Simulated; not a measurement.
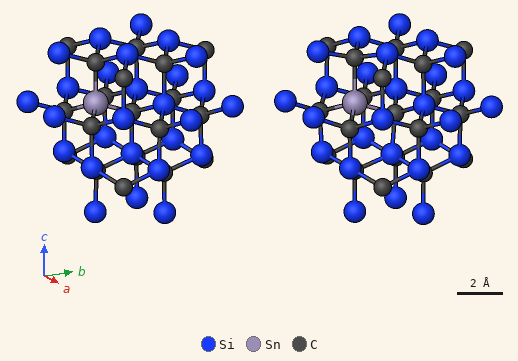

Two geometries of a defect cell of composition Si47SnC48, drawn at one scale. One is the start of a relaxation, the other its converged end. A ball-and-stick model of the atoms within 5.0 Å of the atom that moves most (axes of the cell of the calculation (origin shifted)), seen slightly off an axis.

Level of theory: DFT, PBEsol, PAW, plane waves. (plane-wave cutoff 420 eV; k-point mesh 1 × 1 × 1; mesh shifted by (0.25, 0.25, 0.25); no spin polarisation; atoms relaxed in a fixed cell; force threshold 0.03 eV/Å; at most 80 steps)

Question: Which one is relaxed?

Answer: The right one is the relaxed one. A C atom moves most: 0.24 Å roughly along [0 2 −1]. By element the largest moves are C 0.24 Å, Si 0.07 Å, Sn 0.05 Å. The lattice vectors keep their values. Some distances before and after: C–Sn 1.826 → 2.086 Å, C–Sn 1.864 → 2.082 Å, C–Sn 1.895 → 2.087 Å, C–Si 1.927 → 1.853 Å. Bond angles that change, for instance: Si–C–Sn 113.5° → 104.7°, Si–C–Si 106.2° → 113.5°, C–Si–C 111.2° → 104.9°. The energy falls by 4.394 eV per cell of the calculation in 4 geometry steps. Largest force component: 8.5 eV/Å at the start, 0.022 eV/Å at the end. Cost: 91 s on 7 threads of Arm Neoverse-V2, peak memory 2 GiB.
